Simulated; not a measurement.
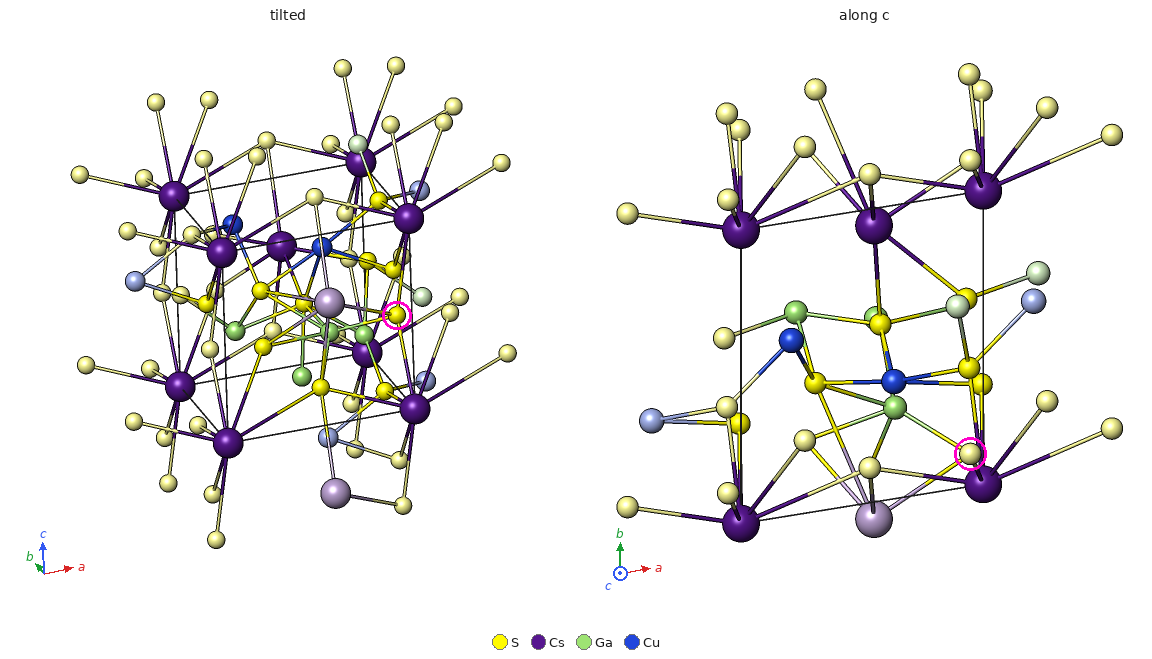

Drawn in the ball-and-stick manner and seen slightly off an axis and along the c axis. Atoms at the boundary of the simulation cell (the box) are drawn once for each face, edge or corner they touch. Atoms of adjacent cells appear where they bond to atoms in the box, in fainter colours.

Size of the cell: a = 7.20 Å, b = 8.68 Å, c = 6.83 Å, α = 80.51°, β = 83.51°, γ = 79.89°.

A stick is drawn for Cs–S up to 4.43 Å, Cu–S up to 3.08 Å, Ga–S up to 2.95 Å (cut-off distances).

The composition is CsGa2CuS4.

Question: Does this cell show the order of a crystal?

Answer: No. The atoms show no order inside the cell (space group P1); it is a periodic model of a disordered solid.

Question: Name the atom inside the ring and give its neighbours.

Answer: It is a sulfur atom, bonded to three Cs and one Ga (about 3.5 to 3.6 Å to Cs, 2.6 Å to Ga).

Note that this is a made-up disordered cell, and that it hasn't been relaxed. It was run through an electronic-structure code as a DFT input.

At this level of theory the cell isn't at rest (force components up to 1.3 eV/Å), so its distances can differ from those at equilibrium, the more so the softer the solid.

Time and hardware: the run behind this (16 atoms in its input) took 93 s (wall time) on 2 threads (processor not recorded). The program was a development build.
